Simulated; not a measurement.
Molecular dynamics, with input and output: HfSiH5Cl2OF (part 1 of 5)

System: HfSiH5Cl2OF.
Method: RKS B3LYP/def2-SVP.

It belongs to a series of runs on one base structure; here: dynamics from the highest image of the converged band. Figures and captions count atoms from 1; the log counts them from 0 in places.

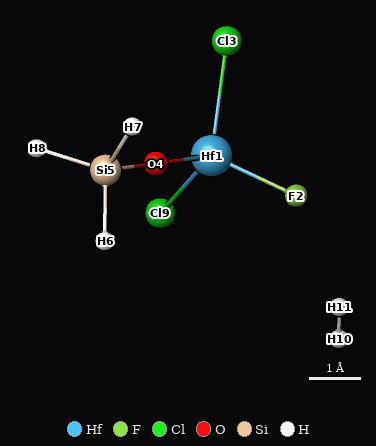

*The starting structure (ball-and-stick view, seen at a tilt; atoms are numbered from 1 in the order of the input). Sticks mark near contacts.*

Summary

```json
{"quantity": "outcome", "value": "finished"}
{"quantity": "mean temperature over the second half", "value": "162 K"}
{"quantity": "trajectory", "value": "200 steps, 100 fs"}
{"quantity": "ensemble", "value": "nve"}
{"quantity": "temperature in the input", "value": "300.0 K"}
{"quantity": "time step", "value": "0.5 fs"}
{"quantity": "potential energy (last step)", "value": "−39071.6375 eV"}
{"quantity": "mean-field energy (last step)", "value": "−39071.6375 eV"}
{"quantity": "largest force (length of the vector) (last step)", "value": "1.442 eV/Å"}
{"quantity": "hardware", "value": "4 threads of Arm Neoverse V1, 24 GiB of memory available, shared host"}
{"quantity": "wall time", "value": "13 min (CPU time 50 min)"}
{"quantity": "peak memory", "value": "0.4 GiB"}
```

Notes

So short a trajectory is not equilibrated.

Input file
```yaml
crystal:
  periodic: [false, false, false]
  atoms:
    - { symbol: Hf, position_ang: [0.348308, 0.133543, -0.568514] }
    - { symbol: F, position_ang: [0.586288, 0.017839, 1.325171] }
    - { symbol: Cl, position_ang: [2.136378, 1.354435, -1.519643] }
    - { symbol: O, position_ang: [-1.297511, 1.068365, -0.900708] }
    - { symbol: Si, position_ang: [-2.737975, 1.875966, -1.222112] }
    - { symbol: H, position_ang: [-3.8333, 1.232666, -0.446867] }
    - { symbol: H, position_ang: [-2.592099, 3.2994, -0.813347] }
    - { symbol: H, position_ang: [-3.023758, 1.789532, -2.680013] }
    - { symbol: Cl, position_ang: [0.202404, -2.037285, -1.494794] }
    - { symbol: H, position_ang: [0.254003, -2.877679, 2.858551] }
    - { symbol: H, position_ang: [0.373661, -2.14028, 2.714476] }
basis:
  gaussian: { orbitals: def2-SVP }
hamiltonian:
  xc: b3lyp
md:
  timestep: 0.5
  n_steps: 200
  ensemble: nve
  temperature: 300.0
  initial_velocities: maxwell_boltzmann
  seed: 4191
```

Run as:
```bash
dft run input.yaml --threads 4 --pin off --max-ram 5120MiB --backend cpu --events-out ev --progress --plain --runs-dir out
```

What the program printed
```
Engine: dft, aarch64-unknown-linux-gnu
Functional definition: B3LYP
  parameter a0 = 0.2
  parameter ax = 0.72
  parameter ac = 0.81
  exchange = (1 - a0 - ax)*slater_x + ax*b88_x + a0*exact_x
  correlation = (1 - ac)*vwn_rpa_c + ac*lyp_c
1406 factors; integrals over basis functions are off by at most 4.0e-4 eV
mean field evaluation 1: about -39063.6710 eV, gradient 6.7e1 eV
mean field evaluation 2: about -39004.7701 eV, gradient 1.9e2 eV
mean field evaluation 4: about -39071.6753 eV, gradient 9.0e0 eV
mean field evaluation 8: about -39071.8588 eV, gradient 5.0e-1 eV
mean field evaluation 16: about -39071.8594 eV, gradient 5.2e-5 eV
mean field -39071.85938011 eV, -1435.8643483617 hartree, gradient 5.2e-5 eV, S^2 0.000000; 0 other end points of the search recorded, 0 dependent functions left out
the calculation of the forces begins
reference -39071.85976244 eV, -1435.8643624120 hartree; 41, 41 occupied and 98, 98 virtual orbitals, 1406 factors
md step     0: t =     0.00 fs  T =   300.0 K  F+E_penalty+E_count = -39071.85938011 eV  E_kin = 0.349002 eV  conserved = -39071.51037812 eV  (28 SCF iters)
these checks for a lower state are left out or cut short: starts, cluster_reference, orbital_swaps, neighbouring_geometries, increment
1406 factors; integrals over basis functions are off by at most 4.0e-4 eV
mean field -39071.85211913 eV, -1435.8640815256 hartree, gradient 1.2e-5 eV, S^2 0.000000; 0 other end points of the search recorded, 0 dependent functions left out
the calculation of the forces begins
reference -39071.85250159 eV, -1435.8640955805 hartree; 41, 41 occupied and 98, 98 virtual orbitals, 1406 factors
md step     1: t =     0.50 fs  T =   293.9 K  F+E_penalty+E_count = -39071.85211913 eV  E_kin = 0.341880 eV  conserved = -39071.51023876 eV  (33 SCF iters)
[... from here on the SCF iterations and repeated set-up lines of each step are left out, up to the last step ...]
md step     2: t =     1.00 fs  T =   277.3 K  F+E_penalty+E_count = -39071.83248693 eV  E_kin = 0.322548 eV  conserved = -39071.50993900 eV  (32 SCF iters)
md step     3: t =     1.50 fs  T =   254.0 K  F+E_penalty+E_count = -39071.80509003 eV  E_kin = 0.295501 eV  conserved = -39071.50958879 eV  (33 SCF iters)
md step     4: t =     2.00 fs  T =   228.7 K  F+E_penalty+E_count = -39071.77537239 eV  E_kin = 0.266082 eV  conserved = -39071.50929042 eV  (33 SCF iters)
md step     5: t =     2.50 fs  T =   205.4 K  F+E_penalty+E_count = -39071.74800563 eV  E_kin = 0.238899 eV  conserved = -39071.50910700 eV  (32 SCF iters)
md step     6: t =     3.00 fs  T =   186.4 K  F+E_penalty+E_count = -39071.72587597 eV  E_kin = 0.216823 eV  conserved = -39071.50905252 eV  (34 SCF iters)
md step     7: t =     3.50 fs  T =   172.6 K  F+E_penalty+E_count = -39071.70987613 eV  E_kin = 0.200787 eV  conserved = -39071.50908872 eV  (34 SCF iters)
md step     8: t =     4.00 fs  T =   163.6 K  F+E_penalty+E_count = -39071.69951657 eV  E_kin = 0.190374 eV  conserved = -39071.50914300 eV  (34 SCF iters)
md step     9: t =     4.50 fs  T =   158.9 K  F+E_penalty+E_count = -39071.69403438 eV  E_kin = 0.184880 eV  conserved = -39071.50915449 eV  (35 SCF iters)
md step    10: t =     5.00 fs  T =   158.3 K  F+E_penalty+E_count = -39071.69327336 eV  E_kin = 0.184143 eV  conserved = -39071.50913051 eV  (35 SCF iters)
md step    11: t =     5.50 fs  T =   161.9 K  F+E_penalty+E_count = -39071.69753124 eV  E_kin = 0.188378 eV  conserved = -39071.50915346 eV  (34 SCF iters)
md step    12: t =     6.00 fs  T =   169.4 K  F+E_penalty+E_count = -39071.70631968 eV  E_kin = 0.197014 eV  conserved = -39071.50930568 eV  (34 SCF iters)
md step    13: t =     6.50 fs  T =   178.4 K  F+E_penalty+E_count = -39071.71717177 eV  E_kin = 0.207596 eV  conserved = -39071.50957543 eV  (34 SCF iters)
md step    14: t =     7.00 fs  T =   185.7 K  F+E_penalty+E_count = -39071.72587710 eV  E_kin = 0.216032 eV  conserved = -39071.50984516 eV  (34 SCF iters)
md step    15: t =     7.50 fs  T =   187.6 K  F+E_penalty+E_count = -39071.72824593 eV  E_kin = 0.218258 eV  conserved = -39071.50998841 eV  (34 SCF iters)
md step    16: t =     8.00 fs  T =   182.3 K  F+E_penalty+E_count = -39071.72204414 eV  E_kin = 0.212089 eV  conserved = -39071.50995501 eV  (30 SCF iters)
md step    17: t =     8.50 fs  T =   170.2 K  F+E_penalty+E_count = -39071.70781052 eV  E_kin = 0.198031 eV  conserved = -39071.50977929 eV  (34 SCF iters)
md step    18: t =     9.00 fs  T =   153.7 K  F+E_penalty+E_count = -39071.68837195 eV  E_kin = 0.178837 eV  conserved = -39071.50953468 eV  (35 SCF iters)
md step    19: t =     9.50 fs  T =   136.2 K  F+E_penalty+E_count = -39071.66768995 eV  E_kin = 0.158397 eV  conserved = -39071.50929325 eV  (34 SCF iters)
md step    20: t =    10.00 fs  T =   120.8 K  F+E_penalty+E_count = -39071.64969322 eV  E_kin = 0.140588 eV  conserved = -39071.50910523 eV  (35 SCF iters)
md step    21: t =    10.50 fs  T =   110.4 K  F+E_penalty+E_count = -39071.63744466 eV  E_kin = 0.128450 eV  conserved = -39071.50899490 eV  (34 SCF iters)
md step    22: t =    11.00 fs  T =   106.4 K  F+E_penalty+E_count = -39071.63275242 eV  E_kin = 0.123794 eV  conserved = -39071.50895853 eV  (35 SCF iters)
md step    23: t =    11.50 fs  T =   109.4 K  F+E_penalty+E_count = -39071.63625151 eV  E_kin = 0.127283 eV  conserved = -39071.50896826 eV  (35 SCF iters)
md step    24: t =    12.00 fs  T =   119.4 K  F+E_penalty+E_count = -39071.64785176 eV  E_kin = 0.138858 eV  conserved = -39071.50899411 eV  (35 SCF iters)
md step    25: t =    12.50 fs  T =   135.9 K  F+E_penalty+E_count = -39071.66717046 eV  E_kin = 0.158126 eV  conserved = -39071.50904420 eV  (35 SCF iters)
md step    26: t =    13.00 fs  T =   158.3 K  F+E_penalty+E_count = -39071.69337317 eV  E_kin = 0.184196 eV  conserved = -39071.50917719 eV  (34 SCF iters)
md step    27: t =    13.50 fs  T =   184.7 K  F+E_penalty+E_count = -39071.72428056 eV  E_kin = 0.214832 eV  conserved = -39071.50944835 eV  (35 SCF iters)
md step    28: t =    14.00 fs  T =   211.2 K  F+E_penalty+E_count = -39071.75557881 eV  E_kin = 0.245754 eV  conserved = -39071.50982434 eV  (34 SCF iters)
md step    29: t =    14.50 fs  T =   233.1 K  F+E_penalty+E_count = -39071.78137059 eV  E_kin = 0.271202 eV  conserved = -39071.51016833 eV  (34 SCF iters)
md step    30: t =    15.00 fs  T =   245.8 K  F+E_penalty+E_count = -39071.79623989 eV  E_kin = 0.285906 eV  conserved = -39071.51033429 eV  (34 SCF iters)
md step    31: t =    15.50 fs  T =   246.9 K  F+E_penalty+E_count = -39071.79749757 eV  E_kin = 0.287237 eV  conserved = -39071.51026102 eV  (34 SCF iters)
md step    32: t =    16.00 fs  T =   237.4 K  F+E_penalty+E_count = -39071.78615321 eV  E_kin = 0.276157 eV  conserved = -39071.50999642 eV  (35 SCF iters)
md step    33: t =    16.50 fs  T =   220.6 K  F+E_penalty+E_count = -39071.76624197 eV  E_kin = 0.256595 eV  conserved = -39071.50964737 eV  (35 SCF iters)
md step    34: t =    17.00 fs  T =   201.0 K  F+E_penalty+E_count = -39071.74317566 eV  E_kin = 0.233849 eV  conserved = -39071.50932645 eV  (30 SCF iters)
md step    35: t =    17.50 fs  T =   183.0 K  F+E_penalty+E_count = -39071.72197155 eV  E_kin = 0.212858 eV  conserved = -39071.50911385 eV  (35 SCF iters)
md step    36: t =    18.00 fs  T =   169.3 K  F+E_penalty+E_count = -39071.70596820 eV  E_kin = 0.196927 eV  conserved = -39071.50904125 eV  (35 SCF iters)
md step    37: t =    18.50 fs  T =   161.0 K  F+E_penalty+E_count = -39071.69633187 eV  E_kin = 0.187247 eV  conserved = -39071.50908471 eV  (35 SCF iters)
md step    38: t =    19.00 fs  T =   157.5 K  F+E_penalty+E_count = -39071.69244726 eV  E_kin = 0.183272 eV  conserved = -39071.50917487 eV  (35 SCF iters)
md step    39: t =    19.50 fs  T =   158.0 K  F+E_penalty+E_count = -39071.69299314 eV  E_kin = 0.183759 eV  conserved = -39071.50923450 eV  (35 SCF iters)
md step    40: t =    20.00 fs  T =   161.5 K  F+E_penalty+E_count = -39071.69708931 eV  E_kin = 0.187851 eV  conserved = -39071.50923853 eV  (35 SCF iters)
md step    41: t =    20.50 fs  T =   168.0 K  F+E_penalty+E_count = -39071.70463333 eV  E_kin = 0.195388 eV  conserved = -39071.50924578 eV  (35 SCF iters)
md step    42: t =    21.00 fs  T =   177.1 K  F+E_penalty+E_count = -39071.71539135 eV  E_kin = 0.206037 eV  conserved = -39071.50935422 eV  (35 SCF iters)
md step    43: t =    21.50 fs  T =   187.4 K  F+E_penalty+E_count = -39071.72756907 eV  E_kin = 0.217974 eV  conserved = -39071.50959502 eV  (35 SCF iters)
md step    44: t =    22.00 fs  T =   195.6 K  F+E_penalty+E_count = -39071.73738901 eV  E_kin = 0.227505 eV  conserved = -39071.50988361 eV  (35 SCF iters)
md step    45: t =    22.50 fs  T =   198.0 K  F+E_penalty+E_count = -39071.74038878 eV  E_kin = 0.230307 eV  conserved = -39071.51008143 eV  (35 SCF iters)
md step    46: t =    23.00 fs  T =   192.0 K  F+E_penalty+E_count = -39071.73351772 eV  E_kin = 0.223417 eV  conserved = -39071.51010097 eV  (35 SCF iters)
md step    47: t =    23.50 fs  T =   177.6 K  F+E_penalty+E_count = -39071.71650498 eV  E_kin = 0.206558 eV  conserved = -39071.50994676 eV  (35 SCF iters)
md step    48: t =    24.00 fs  T =   156.6 K  F+E_penalty+E_count = -39071.69184591 eV  E_kin = 0.182163 eV  conserved = -39071.50968326 eV  (35 SCF iters)
md step    49: t =    24.50 fs  T =   132.7 K  F+E_penalty+E_count = -39071.66380808 eV  E_kin = 0.154418 eV  conserved = -39071.50938959 eV  (35 SCF iters)
md step    50: t =    25.00 fs  T =   110.0 K  F+E_penalty+E_count = -39071.63715150 eV  E_kin = 0.128018 eV  conserved = -39071.50913374 eV  (35 SCF iters)
md step    51: t =    25.50 fs  T =    92.0 K  F+E_penalty+E_count = -39071.61601835 eV  E_kin = 0.107057 eV  conserved = -39071.50896120 eV  (35 SCF iters)
md step    52: t =    26.00 fs  T =    81.1 K  F+E_penalty+E_count = -39071.60319993 eV  E_kin = 0.094311 eV  conserved = -39071.50888931 eV  (30 SCF iters)
md step    53: t =    26.50 fs  T =    78.2 K  F+E_penalty+E_count = -39071.59989046 eV  E_kin = 0.090989 eV  conserved = -39071.50890165 eV  (35 SCF iters)
md step    54: t =    27.00 fs  T =    83.4 K  F+E_penalty+E_count = -39071.60597006 eV  E_kin = 0.097010 eV  conserved = -39071.50895958 eV  (35 SCF iters)
md step    55: t =    27.50 fs  T =    95.9 K  F+E_penalty+E_count = -39071.62059091 eV  E_kin = 0.111552 eV  conserved = -39071.50903891 eV  (35 SCF iters)
md step    56: t =    28.00 fs  T =   114.6 K  F+E_penalty+E_count = -39071.64249814 eV  E_kin = 0.133332 eV  conserved = -39071.50916606 eV  (34 SCF iters)
md step    57: t =    28.50 fs  T =   137.7 K  F+E_penalty+E_count = -39071.66960623 eV  E_kin = 0.160210 eV  conserved = -39071.50939584 eV  (35 SCF iters)
md step    58: t =    29.00 fs  T =   162.0 K  F+E_penalty+E_count = -39071.69820874 eV  E_kin = 0.188480 eV  conserved = -39071.50972917 eV  (35 SCF iters)
md step    59: t =    29.50 fs  T =   183.1 K  F+E_penalty+E_count = -39071.72302266 eV  E_kin = 0.212959 eV  conserved = -39071.51006379 eV  (35 SCF iters)
md step    60: t =    30.00 fs  T =   196.4 K  F+E_penalty+E_count = -39071.73876299 eV  E_kin = 0.228513 eV  conserved = -39071.51024992 eV  (35 SCF iters)
md step    61: t =    30.50 fs  T =   199.6 K  F+E_penalty+E_count = -39071.74241242 eV  E_kin = 0.232212 eV  conserved = -39071.51020002 eV  (34 SCF iters)
md step    62: t =    31.00 fs  T =   193.1 K  F+E_penalty+E_count = -39071.73459193 eV  E_kin = 0.224653 eV  conserved = -39071.50993902 eV  (35 SCF iters)
md step    63: t =    31.50 fs  T =   180.2 K  F+E_penalty+E_count = -39071.71923780 eV  E_kin = 0.209665 eV  conserved = -39071.50957283 eV  (35 SCF iters)
md step    64: t =    32.00 fs  T =   165.7 K  F+E_penalty+E_count = -39071.70198961 eV  E_kin = 0.192762 eV  conserved = -39071.50922737 eV  (35 SCF iters)
md step    65: t =    32.50 fs  T =   154.0 K  F+E_penalty+E_count = -39071.68820977 eV  E_kin = 0.179206 eV  conserved = -39071.50900331 eV  (35 SCF iters)
md step    66: t =    33.00 fs  T =   148.2 K  F+E_penalty+E_count = -39071.68139955 eV  E_kin = 0.172453 eV  conserved = -39071.50894638 eV  (35 SCF iters)
md step    67: t =    33.50 fs  T =   149.1 K  F+E_penalty+E_count = -39071.68247143 eV  E_kin = 0.173433 eV  conserved = -39071.50903875 eV  (35 SCF iters)
md step    68: t =    34.00 fs  T =   155.4 K  F+E_penalty+E_count = -39071.69003809 eV  E_kin = 0.180833 eV  conserved = -39071.50920522 eV  (35 SCF iters)
md step    69: t =    34.50 fs  T =   165.2 K  F+E_penalty+E_count = -39071.70158350 eV  E_kin = 0.192236 eV  conserved = -39071.50934753 eV  (35 SCF iters)
md step    70: t =    35.00 fs  T =   176.7 K  F+E_penalty+E_count = -39071.71495317 eV  E_kin = 0.205549 eV  conserved = -39071.50940396 eV  (30 SCF iters)
md step    71: t =    35.50 fs  T =   189.0 K  F+E_penalty+E_count = -39071.72924217 eV  E_kin = 0.219839 eV  conserved = -39071.50940356 eV  (35 SCF iters)
md step    72: t =    36.00 fs  T =   201.9 K  F+E_penalty+E_count = -39071.74433455 eV  E_kin = 0.234888 eV  conserved = -39071.50944685 eV  (34 SCF iters)
md step    73: t =    36.50 fs  T =   214.7 K  F+E_penalty+E_count = -39071.75940814 eV  E_kin = 0.249797 eV  conserved = -39071.50961113 eV  (34 SCF iters)
md step    74: t =    37.00 fs  T =   225.2 K  F+E_penalty+E_count = -39071.77184054 eV  E_kin = 0.261981 eV  conserved = -39071.50985974 eV  (34 SCF iters)
md step    75: t =    37.50 fs  T =   230.1 K  F+E_penalty+E_count = -39071.77777857 eV  E_kin = 0.267711 eV  conserved = -39071.51006734 eV  (34 SCF iters)
md step    76: t =    38.00 fs  T =   226.8 K  F+E_penalty+E_count = -39071.77402100 eV  E_kin = 0.263897 eV  conserved = -39071.51012361 eV  (35 SCF iters)
md step    77: t =    38.50 fs  T =   214.6 K  F+E_penalty+E_count = -39071.75970831 eV  E_kin = 0.249703 eV  conserved = -39071.51000485 eV  (35 SCF iters)
md step    78: t =    39.00 fs  T =   195.1 K  F+E_penalty+E_count = -39071.73674292 eV  E_kin = 0.226981 eV  conserved = -39071.50976145 eV  (35 SCF iters)
md step    79: t =    39.50 fs  T =   171.5 K  F+E_penalty+E_count = -39071.70902895 eV  E_kin = 0.199555 eV  conserved = -39071.50947378 eV  (34 SCF iters)
md step    80: t =    40.00 fs  T =   147.8 K  F+E_penalty+E_count = -39071.68120139 eV  E_kin = 0.171986 eV  conserved = -39071.50921524 eV  (34 SCF iters)
md step    81: t =    40.50 fs  T =   127.6 K  F+E_penalty+E_count = -39071.65742892 eV  E_kin = 0.148392 eV  conserved = -39071.50903730 eV  (35 SCF iters)
md step    82: t =    41.00 fs  T =   113.1 K  F+E_penalty+E_count = -39071.64058020 eV  E_kin = 0.131618 eV  conserved = -39071.50896187 eV  (35 SCF iters)
md step    83: t =    41.50 fs  T =   105.7 K  F+E_penalty+E_count = -39071.63189680 eV  E_kin = 0.122922 eV  conserved = -39071.50897516 eV  (35 SCF iters)
md step    84: t =    42.00 fs  T =   105.0 K  F+E_penalty+E_count = -39071.63124026 eV  E_kin = 0.122206 eV  conserved = -39071.50903414 eV  (35 SCF iters)
md step    85: t =    42.50 fs  T =   110.6 K  F+E_penalty+E_count = -39071.63776320 eV  E_kin = 0.128665 eV  conserved = -39071.50909808 eV  (35 SCF iters)
md step    86: t =    43.00 fs  T =   121.5 K  F+E_penalty+E_count = -39071.65048844 eV  E_kin = 0.141313 eV  conserved = -39071.50917509 eV  (35 SCF iters)
md step    87: t =    43.50 fs  T =   136.5 K  F+E_penalty+E_count = -39071.66815533 eV  E_kin = 0.158833 eV  conserved = -39071.50932252 eV  (35 SCF iters)
md step    88: t =    44.00 fs  T =   153.7 K  F+E_penalty+E_count = -39071.68835983 eV  E_kin = 0.178781 eV  conserved = -39071.50957886 eV  (30 SCF iters)
md step    89: t =    44.50 fs  T =   169.5 K  F+E_penalty+E_count = -39071.70702929 eV  E_kin = 0.197144 eV  conserved = -39071.50988509 eV  (35 SCF iters)
md step    90: t =    45.00 fs  T =   179.9 K  F+E_penalty+E_count = -39071.71934402 eV  E_kin = 0.209241 eV  conserved = -39071.51010308 eV  (35 SCF iters)
md step    91: t =    45.50 fs  T =   182.0 K  F+E_penalty+E_count = -39071.72183822 eV  E_kin = 0.211722 eV  conserved = -39071.51011653 eV  (35 SCF iters)
md step    92: t =    46.00 fs  T =   175.6 K  F+E_penalty+E_count = -39071.71418095 eV  E_kin = 0.204269 eV  conserved = -39071.50991240 eV  (35 SCF iters)
md step    93: t =    46.50 fs  T =   163.2 K  F+E_penalty+E_count = -39071.69942414 eV  E_kin = 0.189849 eV  conserved = -39071.50957483 eV  (35 SCF iters)
md step    94: t =    47.00 fs  T =   149.2 K  F+E_penalty+E_count = -39071.68274231 eV  E_kin = 0.173514 eV  conserved = -39071.50922842 eV  (35 SCF iters)
md step    95: t =    47.50 fs  T =   138.0 K  F+E_penalty+E_count = -39071.66950052 eV  E_kin = 0.160517 eV  conserved = -39071.50898378 eV  (35 SCF iters)
md step    96: t =    48.00 fs  T =   132.9 K  F+E_penalty+E_count = -39071.66352111 eV  E_kin = 0.154618 eV  conserved = -39071.50890275 eV  (35 SCF iters)
md step    97: t =    48.50 fs  T =   135.1 K  F+E_penalty+E_count = -39071.66610745 eV  E_kin = 0.157127 eV  conserved = -39071.50898028 eV  (35 SCF iters)
md step    98: t =    49.00 fs  T =   143.5 K  F+E_penalty+E_count = -39071.67608520 eV  E_kin = 0.166930 eV  conserved = -39071.50915517 eV  (35 SCF iters)
md step    99: t =    49.50 fs  T =   156.0 K  F+E_penalty+E_count = -39071.69078527 eV  E_kin = 0.181457 eV  conserved = -39071.50932867 eV  (35 SCF iters)
md step   100: t =    50.00 fs  T =   170.3 K  F+E_penalty+E_count = -39071.70756263 eV  E_kin = 0.198144 eV  conserved = -39071.50941906 eV  (35 SCF iters)
md step   101: t =    50.50 fs  T =   185.3 K  F+E_penalty+E_count = -39071.72500276 eV  E_kin = 0.215579 eV  conserved = -39071.50942362 eV  (35 SCF iters)
md step   102: t =    51.00 fs  T =   200.7 K  F+E_penalty+E_count = -39071.74292461 eV  E_kin = 0.233493 eV  conserved = -39071.50943115 eV  (35 SCF iters)
md step   103: t =    51.50 fs  T =   216.2 K  F+E_penalty+E_count = -39071.76106039 eV  E_kin = 0.251517 eV  conserved = -39071.50954299 eV  (35 SCF iters)
md step   104: t =    52.00 fs  T =   230.2 K  F+E_penalty+E_count = -39071.77757552 eV  E_kin = 0.267807 eV  conserved = -39071.50976857 eV  (35 SCF iters)
md step   105: t =    52.50 fs  T =   239.8 K  F+E_penalty+E_count = -39071.78896259 eV  E_kin = 0.278958 eV  conserved = -39071.51000496 eV  (34 SCF iters)
md step   106: t =    53.00 fs  T =   241.9 K  F+E_penalty+E_count = -39071.79159145 eV  E_kin = 0.281468 eV  conserved = -39071.51012362 eV  (30 SCF iters)
md step   107: t =    53.50 fs  T =   235.2 K  F+E_penalty+E_count = -39071.78364468 eV  E_kin = 0.273578 eV  conserved = -39071.51006652 eV  (35 SCF iters)
```
